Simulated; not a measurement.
## Run report: CdPdI4, geometry relaxation (part 1 of 2)

CdPdI4 (6 atoms in the cell), computed with DFT, r2SCAN+rVV10, plane waves, PAW, no spin polarisation.

The structure was built on a prototype by a generator; it need not be a known phase. The geometry comes from this level: PBEsol.

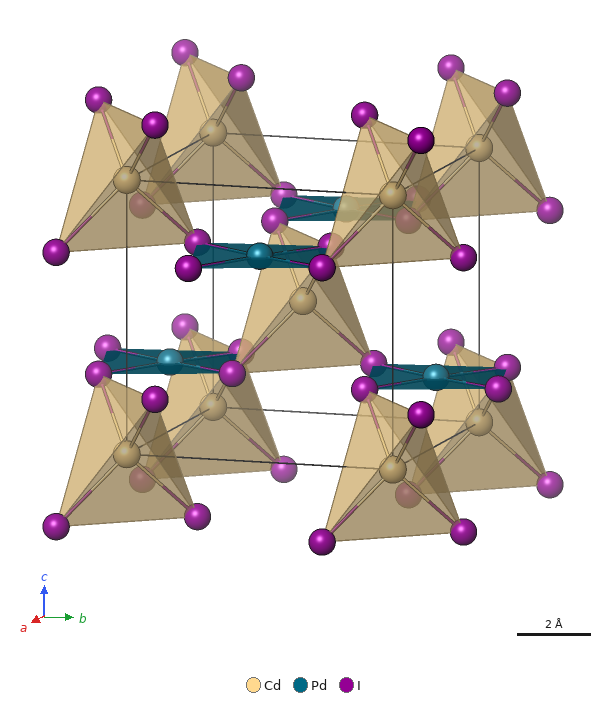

Figure 1. The structure as given in the input (polyhedral view of the cell 2 times as large as that of the calculation, set on its symmetry axes, seen slightly off an axis; polyhedra are completed across the faces of the cell).

Input file
```yaml
crystal:
  lattice:
    - [-3.844767322, 3.844767322, 3.8314574233]
    - [3.844767322, -3.844767322, 3.8314574233]
    - [3.844767322, 3.844767322, -3.8314574233]
  atoms:
    - { symbol: Cd, position: [0.0, 0.0, 0.0] }
    - { symbol: Pd, position: [0.25, 0.75, 0.5] }
    - { symbol: I, position: [-0.0365670053, 0.5803456074, 0.0352884101] }
    - { symbol: I, position: [0.0718554154, 1.0365670053, 0.6169126127] }
    - { symbol: I, position: [0.5450571974, 0.9281445846, 0.9647115899] }
    - { symbol: I, position: [0.4196543926, 0.4549428026, 0.3830873873] }
kpoints:
  mp_grid: { grid: [4, 4, 4] }
hamiltonian:
  xc: r2scan
  dispersion: rvv10
scf:
  occupations: { method: fermi_dirac, width: 0.03 }
relax:
  f_tol: 0.01
  cell: {}
  max_steps: 120
output:
  write_density: true
  write_potential: true
  elf: true
  volumetric_format: npy
```

Launch command:
```bash
dft run input.yaml --threads 2 --pin off --max-ram 2211MiB --backend cpu --events-out ev --progress --plain --runs-dir out
```

The program's output
```
Engine: dft, x86_64-unknown-linux-gnu
Pseudopotentials: kind: paw
Pseudopotential: Cd, paw, valence charge 20, recommended cutoff 500 eV (meta_gga), Cd.paw
Pseudopotential: Pd, paw, valence charge 18, recommended cutoff 500 eV (meta_gga), Pd.paw
Pseudopotential: I, paw, valence charge 17, recommended cutoff 500 eV (meta_gga), I.paw
Functional definition: r2SCAN+rVV10
  parameter k0 = 0.174
  parameter k1 = 0.065
  parameter a1 = 4.9479
  exchange = r2scan_x(k0 = k0, k1 = k1, a1 = a1)
  correlation = r2scan_c + rvv10(11.95, 0.0093)
Crystal: 6 atoms, lattice volume = 226.550 Å³
Basis set: ecut = 500 eV, 5757 PW (Γ), exchange–correlation on 240×240×240 points (64 copies of the dense FFT grid, shifted against one another)
Bands: 64, of which v1, the nominal top of the filled ones, is band 53 counted from 1 (52 counted from 0)
Symmetry: 4 space group operations
Space group: I-4 (ITA 82), of the structure as read, at distance tolerance 6.1e-5 Å
k-points: 14 of 64 (time reversal used)
Non-local potential: Cd, projectors of the file, l = 0: 3, l = 1: 2, l = 2: 2, l = 3: 1
Non-local potential: Pd, projectors of the file, l = 0: 2, l = 1: 2, l = 2: 2, l = 3: 1
Non-local potential: I, projectors of the file, l = 0: 2, l = 1: 2, l = 2: 2, l = 3: 2
PAW form: soft (Blöchl's): semilocal exchange-correlation on the pseudo side does not see the compensation charge
rVV10 density: all electrons in the spheres
PAW frozen core: Cd, regenerated for the run's functional (the file was generated under x = pbe(κ = 0.804, μ = 0.2195149727645171), c = pbe(β = 0.06672455060314922))
PAW frozen core: Pd, regenerated for the run's functional (the file was generated under x = pbe(κ = 0.804, μ = 0.2195149727645171), c = pbe(β = 0.06672455060314922))
PAW frozen core: I, regenerated for the run's functional (the file was generated under x = pbe(κ = 0.804, μ = 0.2195149727645171), c = pbe(β = 0.06672455060314922))
PAW one-centre angular grid: Cd, 590 points (default); XC on 160 Gauss nodes
PAW one-centre angular grid: Pd, 590 points (default); XC on 160 Gauss nodes
PAW one-centre angular grid: I, 590 points (default); XC on 160 Gauss nodes
Initial density: superposition of atomic densities (neutral atoms: chi_scale 0, normalization atom), corrected by the library's trained network
Initial wavefunctions: pseudopotential atomic-orbital guess
Functional: x = r2scan, c = r2scan + rvv10(b = 11.95, C = 0.0093); τ floored in thin density (d = 2e-4 eV/Å³)
SCF iter   1: F=—  HF=-45356.470706 eV  |F-HF|=—  |Δ(HF+E_count)|=         —  Δρ=4.75e-3  dr2=3.05e-2  dr2_τ=4.95e-2  ethr=1.77e-3  ⟨swp⟩=7.9  Hψ=3901  notcnv=0  defer=9
preconditioner: auto → Resta (q_TF=auto, 2.404 Å⁻¹)  ε∞=3.5  [insulator: Δε(μ)=1.230 eV  Ē_g=10.973 eV  σ=0.030 eV  W_gap=1.00  n_scr=54 (ndim 8)  ℏωp=17.4 eV  f_vac=0.197  D(μ)=0.00/eV (n_scr^D=0)  ε∞_Penn≈3.5]
SCF iter   2: F=—  HF=-45356.506214 eV  |F-HF|=—  |Δ(HF+E_count)|=   3.55e-2  Δρ=2.43e-3  dr2=7.90e-3  dr2_τ=8.05e-4  ethr=2.87e-5  ⟨swp⟩=3.8  Hψ=2187  notcnv=0  defer=75
SCF iter   3: F=—  HF=-45356.507546 eV  |F-HF|=—  |Δ(HF+E_count)|=   1.33e-3  Δρ=6.42e-4  dr2=1.14e-3  dr2_τ=4.04e-5  ethr=7.45e-6  ⟨swp⟩=2.1  Hψ=1597  notcnv=0  defer=75
SCF iter   4: F=—  HF=-45356.507535 eV  |F-HF|=—  |Δ(HF+E_count)|=   1.08e-5  Δρ=3.35e-4  dr2=5.19e-4  dr2_τ=3.34e-5  ethr=1.07e-6  ⟨swp⟩=2.0  Hψ=1549  notcnv=0  defer=75
SCF iter   5: F=—  HF=-45356.507482 eV  |F-HF|=—  |Δ(HF+E_count)|=   5.33e-5  Δρ=1.86e-4  dr2=8.15e-5  dr2_τ=6.07e-6  ethr=4.89e-7  ⟨swp⟩=2.0  Hψ=1034  notcnv=0  defer=75
SCF iter   6: F=—  HF=-45356.507379 eV  |F-HF|=—  |Δ(HF+E_count)|=   1.03e-4  Δρ=5.60e-5  dr2=9.02e-6  dr2_τ=1.33e-7  ethr=7.69e-8  ⟨swp⟩=2.0  Hψ=1493  notcnv=0  defer=75
SCF iter   7: F=—  HF=-45356.507381 eV  |F-HF|=—  |Δ(HF+E_count)|=   1.70e-6  Δρ=1.22e-5  dr2=4.62e-7  dr2_τ=1.40e-8  ethr=8.51e-9  ⟨swp⟩=2.0  Hψ=1493  notcnv=0  defer=75
SCF iter   8: F=-45356.507381 eV  HF=-45356.507381 eV  |F-HF|=4.00e-9  |Δ(HF+E_count)|=   1.19e-7  Δρ=4.59e-6  dr2=4.26e-8  dr2_τ=1.58e-9  ethr=9.43e-11  ⟨swp⟩=10.2  Hψ=5629  notcnv=0
SCF 1 converged in 8 iterations: F = -45356.507381 eV  dr2 = 4.26e-8
  greatest PAW one-centre occupation: 1.003 electrons in one spin orbital (limit 2), on the Pd atom at site 1 (counted from 0), in its partial waves of l = 0
relax step   1: F+E_penalty+E_count = -45356.50738083 eV  Δ(F+E_penalty+E_count) = +0.000e0 eV  max|allowed force component| = 1.897e-1 eV/Å  Δτ_max = 0.0000 Å  P = +0.729 GPa  Ω = 226.550 Å³  (8 SCF iters, dr2 threshold 1.00e-7 eV, accepted)
Crystal: 6 atoms, lattice volume = 225.490 Å³
Basis set: ecut = 500 eV, 5741 PW (Γ), exchange–correlation on 240×240×240 points (64 copies of the dense FFT grid, shifted against one another)
rVV10 density: all electrons in the spheres
Initial density: handed on by an earlier stage of this run
Initial wavefunctions: those handed on with the density
iter 1 solved again at ethr=2.15e-5 eV; its pass at ethr=3.10e-3 eV (dr2=2.27e-2 eV) is discarded
SCF iter   1: F=—  HF=-45356.498191 eV  |F-HF|=—  |Δ(HF+E_count)|=         —  Δρ=3.69e-3  dr2=2.63e-2  dr2_τ=1.55e-1  ethr=2.15e-5  ⟨swp⟩=3.7  Hψ=4138  notcnv=0
preconditioner: auto → Resta (q_TF=auto, 2.406 Å⁻¹)  ε∞=3.6  [insulator: Δε(μ)=1.072 eV  Ē_g=10.885 eV  σ=0.030 eV  W_gap=1.00  n_scr=54 (ndim 8)  ℏωp=17.5 eV  f_vac=0.182  D(μ)=0.00/eV (n_scr^D=0)  ε∞_Penn≈3.6]
SCF iter   2: F=—  HF=-45356.518107 eV  |F-HF|=—  |Δ(HF+E_count)|=   1.99e-2  Δρ=2.29e-3  dr2=6.92e-3  dr2_τ=5.45e-4  ethr=2.15e-5  ⟨swp⟩=4.3  Hψ=2093  notcnv=0
SCF iter   3: F=—  HF=-45356.519087 eV  |F-HF|=—  |Δ(HF+E_count)|=   9.79e-4  Δρ=1.14e-3  dr2=1.84e-3  dr2_τ=1.95e-4  ethr=6.52e-6  ⟨swp⟩=2.0  Hψ=1716  notcnv=0
SCF iter   4: F=—  HF=-45356.519530 eV  |F-HF|=—  |Δ(HF+E_count)|=   4.43e-4  Δρ=3.16e-4  dr2=1.41e-4  dr2_τ=8.15e-6  ethr=1.73e-6  ⟨swp⟩=2.4  Hψ=1304  notcnv=0
SCF iter   5: F=—  HF=-45356.519497 eV  |F-HF|=—  |Δ(HF+E_count)|=   3.33e-5  Δρ=7.06e-5  dr2=1.10e-5  dr2_τ=4.05e-7  ethr=1.33e-7  ⟨swp⟩=2.0  Hψ=1246  notcnv=0
SCF iter   6: F=—  HF=-45356.519505 eV  |F-HF|=—  |Δ(HF+E_count)|=   8.34e-6  Δρ=1.85e-5  dr2=7.92e-7  dr2_τ=2.82e-8  ethr=1.03e-8  ⟨swp⟩=2.0  Hψ=1246  notcnv=0
SCF iter   7: F=-45356.519506 eV  HF=-45356.519506 eV  |F-HF|=4.34e-9  |Δ(HF+E_count)|=   8.52e-7  Δρ=6.08e-6  dr2=8.73e-8  dr2_τ=2.10e-9  ethr=5.66e-10  ⟨swp⟩=11.0  Hψ=5654  notcnv=0
SCF 2 converged in 7 iterations: F = -45356.519506 eV  dr2 = 8.73e-8
relax step   2: F+E_penalty+E_count = -45356.51950607 eV  Δ(F+E_penalty+E_count) = -1.213e-2 eV  max|allowed force component| = 1.389e-1 eV/Å  Δτ_max = 0.0747 Å  P = -0.582 GPa  Ω = 225.490 Å³  energy of the carried Pulay correction = +2.965e-4 eV  (7 SCF iters, dr2 threshold 6.00e-7 eV, accepted)
Crystal: 6 atoms, lattice volume = 225.015 Å³
Basis set: ecut = 500 eV, 5721 PW (Γ), exchange–correlation on 240×240×240 points (64 copies of the dense FFT grid, shifted against one another)
rVV10 density: all electrons in the spheres
iter 1 solved again at ethr=3.70e-6 eV; its pass at ethr=3.10e-3 eV (dr2=3.92e-3 eV) is discarded
SCF iter   1: F=—  HF=-45356.519282 eV  |F-HF|=—  |Δ(HF+E_count)|=         —  Δρ=1.54e-3  dr2=4.60e-3  dr2_τ=2.29e-2  ethr=3.70e-6  ⟨swp⟩=2.9  Hψ=3825  notcnv=0
preconditioner: auto → Resta (q_TF=auto, 2.407 Å⁻¹)  ε∞=3.6  [insulator: Δε(μ)=1.182 eV  Ē_g=10.922 eV  σ=0.030 eV  W_gap=1.00  n_scr=54 (ndim 8)  ℏωp=17.5 eV  f_vac=0.185  D(μ)=0.00/eV (n_scr^D=0)  ε∞_Penn≈3.6]
SCF iter   2: F=—  HF=-45356.529373 eV  |F-HF|=—  |Δ(HF+E_count)|=   1.01e-2  Δρ=8.04e-4  dr2=7.94e-4  dr2_τ=5.07e-5  ethr=3.70e-6  ⟨swp⟩=3.4  Hψ=2094  notcnv=0
SCF iter   3: F=—  HF=-45356.529523 eV  |F-HF|=—  |Δ(HF+E_count)|=   1.50e-4  Δρ=3.98e-4  dr2=2.83e-4  dr2_τ=2.72e-5  ethr=7.49e-7  ⟨swp⟩=2.0  Hψ=1568  notcnv=0
SCF iter   4: F=—  HF=-45356.529417 eV  |F-HF|=—  |Δ(HF+E_count)|=   1.06e-4  Δρ=1.35e-4  dr2=2.94e-5  dr2_τ=1.56e-6  ethr=2.67e-7  ⟨swp⟩=2.0  Hψ=1105  notcnv=0
SCF iter   5: F=—  HF=-45356.529427 eV  |F-HF|=—  |Δ(HF+E_count)|=   9.82e-6  Δρ=2.73e-5  dr2=2.18e-6  dr2_τ=5.02e-8  ethr=2.78e-8  ⟨swp⟩=2.0  Hψ=1246  notcnv=0
SCF iter   6: F=-45356.529428 eV  HF=-45356.529428 eV  |F-HF|=8.53e-8  |Δ(HF+E_count)|=   1.04e-6  Δρ=8.50e-6  dr2=2.51e-7  dr2_τ=4.74e-9  ethr=5.66e-10  ⟨swp⟩=11.9  Hψ=5878  notcnv=0
SCF 3 converged in 6 iterations: F = -45356.529428 eV  dr2 = 2.51e-7
relax step   3: F+E_penalty+E_count = -45356.52942784 eV  Δ(F+E_penalty+E_count) = -9.922e-3 eV  max|allowed force component| = 2.264e-2 eV/Å  Δτ_max = 0.0284 Å  P = -0.070 GPa  Ω = 225.015 Å³  energy of the carried Pulay correction = +4.300e-4 eV  (6 SCF iters, dr2 threshold 6.00e-7 eV, accepted)
Crystal: 6 atoms, lattice volume = 224.082 Å³
Basis set: ecut = 500 eV, 5657 PW (Γ), exchange–correlation on 240×240×240 points (64 copies of the dense FFT grid, shifted against one another)
rVV10 density: all electrons in the spheres
iter 1 solved again at ethr=3.59e-7 eV; its pass at ethr=3.10e-3 eV (dr2=3.80e-4 eV) is discarded
SCF iter   1: F=—  HF=-45356.528046 eV  |F-HF|=—  |Δ(HF+E_count)|=         —  Δρ=4.02e-4  dr2=5.08e-4  dr2_τ=2.19e-3  ethr=3.59e-7  ⟨swp⟩=3.1  Hψ=4073  notcnv=0
preconditioner: auto → Resta (q_TF=auto, 2.408 Å⁻¹)  ε∞=3.6  [insulator: Δε(μ)=1.184 eV  Ē_g=10.943 eV  σ=0.030 eV  W_gap=1.00  n_scr=54 (ndim 8)  ℏωp=17.5 eV  f_vac=0.183  D(μ)=0.00/eV (n_scr^D=0)  ε∞_Penn≈3.6]
SCF iter   2: F=—  HF=-45356.530173 eV  |F-HF|=—  |Δ(HF+E_count)|=   2.13e-3  Δρ=2.55e-4  dr2=1.19e-4  dr2_τ=1.52e-5  ethr=3.59e-7  ⟨swp⟩=2.7  Hψ=1800  notcnv=0
SCF iter   3: F=—  HF=-45356.530165 eV  |F-HF|=—  |Δ(HF+E_count)|=   7.97e-6  Δρ=1.12e-4  dr2=1.55e-5  dr2_τ=1.61e-6  ethr=1.12e-7  ⟨swp⟩=2.0  Hψ=1563  notcnv=0
SCF iter   4: F=—  HF=-45356.530076 eV  |F-HF|=—  |Δ(HF+E_count)|=   8.86e-5  Δρ=4.53e-5  dr2=2.08e-6  dr2_τ=1.90e-7  ethr=1.46e-8  ⟨swp⟩=2.4  Hψ=1290  notcnv=0
SCF iter   5: F=—  HF=-45356.530078 eV  |F-HF|=—  |Δ(HF+E_count)|=   1.57e-6  Δρ=9.61e-6  dr2=1.59e-7  dr2_τ=5.55e-9  ethr=1.96e-9  ⟨swp⟩=2.0  Hψ=1233  notcnv=0
SCF iter   6: F=-45356.530078 eV  HF=-45356.530078 eV  |F-HF|=5.97e-9  |Δ(HF+E_count)|=   9.55e-8  Δρ=2.35e-6  dr2=1.69e-8  dr2_τ=6.28e-10  ethr=3.02e-11  ⟨swp⟩=10.1  Hψ=5100  notcnv=0
SCF 4 converged in 6 iterations: F = -45356.530078 eV  dr2 = 1.69e-8
relax step   4: F+E_penalty+E_count = -45356.53007804 eV  Δ(F+E_penalty+E_count) = -6.502e-4 eV  max|allowed force component| = 6.778e-3 eV/Å  Δτ_max = 0.0060 Å  P = +0.022 GPa  Ω = 224.082 Å³  energy of the carried Pulay correction = +6.927e-4 eV  (6 SCF iters, dr2 threshold 3.20e-8 eV, accepted)
rVV10 density: all electrons in the spheres
Initial wavefunctions: pseudopotential atomic-orbital guess (no wavefunctions were taken with the density)
iter 1 solved again at ethr=7.07e-7 eV; its pass at ethr=3.10e-3 eV (dr2=7.50e-4 eV) is discarded
SCF iter   1: F=—  HF=-45356.529481 eV  |F-HF|=—  |Δ(HF+E_count)|=         —  Δρ=3.37e-5  dr2=1.42e-7  dr2_τ=7.22e-7  ethr=7.07e-7  ⟨swp⟩=3.7  Hψ=6303  notcnv=0
eigensolver tolerance schedule: the retry pair's looser diagonalisation over-reported the residual by 5287.14 of it (diagonalisation noise at an unbounded share of the residual, at the tolerance the schedule requests for it); recorded, not acted on — ethr = c·dr2/N_el stays at c = 1.0e-1
preconditioner: auto → Resta (q_TF=auto, 2.408 Å⁻¹)  ε∞=3.6  [insulator: Δε(μ)=1.183 eV  Ē_g=10.939 eV  σ=0.030 eV  W_gap=1.00  n_scr=54 (ndim 8)  ℏωp=17.5 eV  f_vac=0.183  D(μ)=0.00/eV (n_scr^D=0)  ε∞_Penn≈3.6]
SCF iter   2: F=—  HF=-45356.529446 eV  |F-HF|=—  |Δ(HF+E_count)|=   3.58e-5  Δρ=1.70e-5  dr2=4.38e-8  dr2_τ=2.67e-7  ethr=1.34e-10  ⟨swp⟩=3.5  Hψ=1969  notcnv=0
SCF iter   3: F=—  HF=-45356.529448 eV  |F-HF|=—  |Δ(HF+E_count)|=   2.46e-6  Δρ=3.74e-6  dr2=3.09e-8  dr2_τ=5.77e-9  ethr=4.13e-11  ⟨swp⟩=2.0  Hψ=1246  notcnv=0
SCF iter   4: F=—  HF=-45356.529448 eV  |F-HF|=—  |Δ(HF+E_count)|=   2.37e-8  Δρ=8.30e-7  dr2=7.61e-10  dr2_τ=3.28e-10  ethr=2.92e-11  ⟨swp⟩=2.0  Hψ=1563  notcnv=0
SCF iter   5: F=—  HF=-45356.529448 eV  |F-HF|=—  |Δ(HF+E_count)|=   2.44e-9  Δρ=2.40e-7  dr2=1.82e-10  dr2_τ=1.35e-11  ethr=1.00e-12  ⟨swp⟩=2.0  Hψ=1246  notcnv=0
SCF iter   6: F=-45356.529448 eV  HF=-45356.529448 eV  |F-HF|=9.46e-11  |Δ(HF+E_count)|=  5.82e-11  Δρ=1.04e-7  dr2=1.98e-11  dr2_τ=5.63e-12  ethr=1.00e-12  ⟨swp⟩=9.0  Hψ=4544  notcnv=0
SCF 5 converged in 6 iterations: F = -45356.529448 eV  dr2 = 1.98e-11
relax step   5: F+E_penalty+E_count = -45356.52944809 eV  Δ(F+E_penalty+E_count) = +6.299e-4 eV  max|allowed force component| = 6.780e-3 eV/Å  Δτ_max = 0.0000 Å  P = +0.020 GPa  Ω = 224.082 Å³  stress off target by 3.27e-2 GPa  SCF on the basis re-selected at this cell (its energy is not comparable with the rows above)  (6 SCF iters)
```

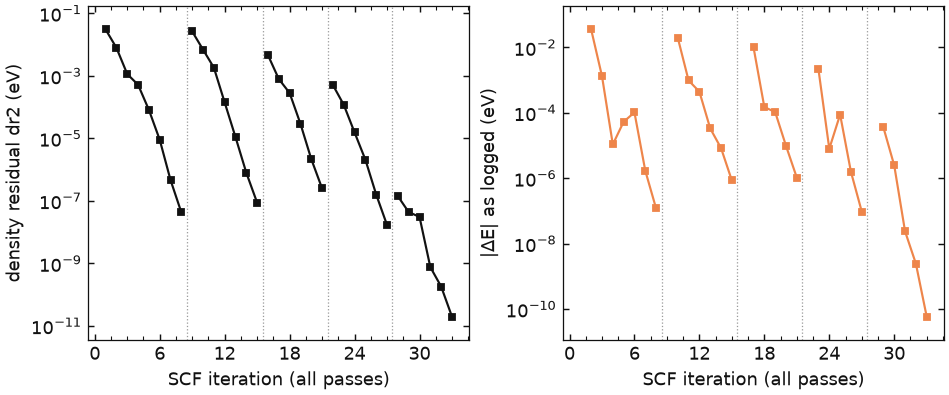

Figure 2. Convergence of the self-consistent field: density residual dr2 and size of the energy change against the SCF iteration. The dotted lines part the SCF passes of the relaxation: geometry steps, rejected trials and re-solves on a re-selected basis. The 5 passes take 6 to 8 iterations each, 33 in all.

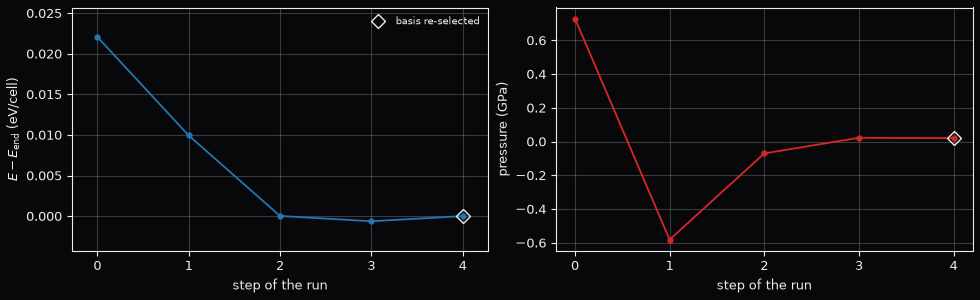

Figure 3. Progress of the relaxation, step by step (the first geometry is step 0 here and step 1 in the log).

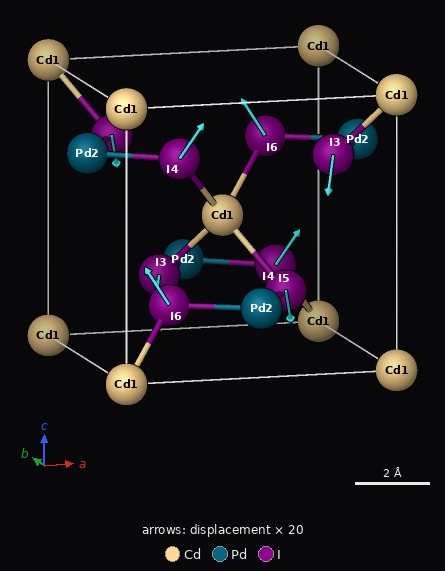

Figure 4. The starting structure with the displacements (without the part carried along by the change of the cell) as teal arrows, magnified 20 times (ball-and-stick view of the cell 2 times as large as that of the calculation, set on its symmetry axes, seen slightly off an axis). Over 3 geometry steps the energy falls by 22.7 meV per cell of the calculation. Largest force component: 0.19 eV/Å at the start, 0.0068 eV/Å at the end. The pressure goes from 0.73 to 0.02 GPa. The largest moves relative to the cell, 0.064 Å, are those of I3, I4, I5 and I6. Pd and Cd stay in place. The drawn cell changes as follows: a = b 7.690 → 7.671 Å (−0.2 %), c 7.663 → 7.616 Å (−0.6 %); the volume changes by −1.1 %. Among the contacts that change: Pd2–I3 2.606 → 2.635 Å, Cd1–I3 2.815 → 2.830 Å. The space group stays I-4 (No. 82). A last SCF at the same geometry on a re-selected plane-wave basis shifts the energy by +0.6 meV per cell of the calculation. (Atoms are counted from 1 in the order of the input.)

```
basis re-selected at this cell: Δ(F+E_penalty+E_count) = +6.299e-4 eV, ΔP = -0.002 GPa vs the last step (what re-selecting the basis moved, of the pressure what is left beyond the Pulay correction that the steps carried, after the strain that the cell walked since its last selection, with what the two solves' SCF thresholds leave and, on support functions, any second-order correction that the steps lacked; it is no measure of the basis error at this ecutwfc). This SCF's stress stands 3.27e-2 GPa from its target on what of the cell is left free (relax.cell.stress_tol is 5.00e-2 GPa) and its largest allowed force component is 6.78e-3 eV/Å (relax.f_tol is 1.00e-2 eV/Å): within both
SCF converged after 6 iterations
Free energy (F): -45356.529448 eV
Harris-Foulkes:  -45356.529448 eV  (|F-HF|=9.46e-11)
Internal energy: -45356.529448 eV  (E = F + TS)
E sigma→0 (E₀):  -45356.529448 eV
Fermi energy:    6.107129 eV
--- Per-component energies (eV) ---
  E_band       = -2545.824666
  E_kinetic    = 1773.451173
  E_local      = -16337.977565  (includes V_loc(G=0)·N_el)
  E_nonlocal   = -109.698054
  E_hartree    = 7855.640890
  E_xc         = -797.607027
  E_vxc        = -1030.828564  (∫ρ·V_xc dr)
  E_paw        = -27233.251621  (= ΣΔE_a)
  E_vpaw       = -2619.080348  (= ΣTr[D̂ρ^β])
  E_aug_tail   = -0.000128  (compensation charges beyond the density's cutoff)
  E_vtau       = 67.027158  (kinetic-family band-sum trace: ∫τ·v_τ [+ j·A + Jᵃ·Aᵃ] dr)
  E_ewald      = -10506.362472
  E_core_change = -0.724645  (= ΣΔE_core)
  E_smearing   = -0.000000  (= −TS)
  E_closure    = -0.000000  (closes the sum)
  Σ components = -45356.529448   (vs F -45356.529448, Δ=0.00e0)
--- Forces (eV/Å), atoms counted from 1 ---
  atom   1  Cd    -0.00000000    -0.00000000     0.00000000
  atom   2  Pd    -0.00000000     0.00000000     0.00000000
  atom   3  I      0.00030343    -0.00678036    -0.00429656
  atom   4  I      0.00678036     0.00030343     0.00429656
  atom   5  I     -0.00030343     0.00678036    -0.00429656
  atom   6  I     -0.00678036    -0.00030343     0.00429656
  max |Σ_I F_I| component: 4.60e-17 eV/Å
```

Run time: the r2SCAN+rVV10 relaxation behind this (6 atoms in its input) took 6.8 min on 2 threads of Intel Xeon at 2.5 GHz (Skylake/Cascade Lake), with a peak memory of 1.5 GiB. The host was shared, and the program was a development build.
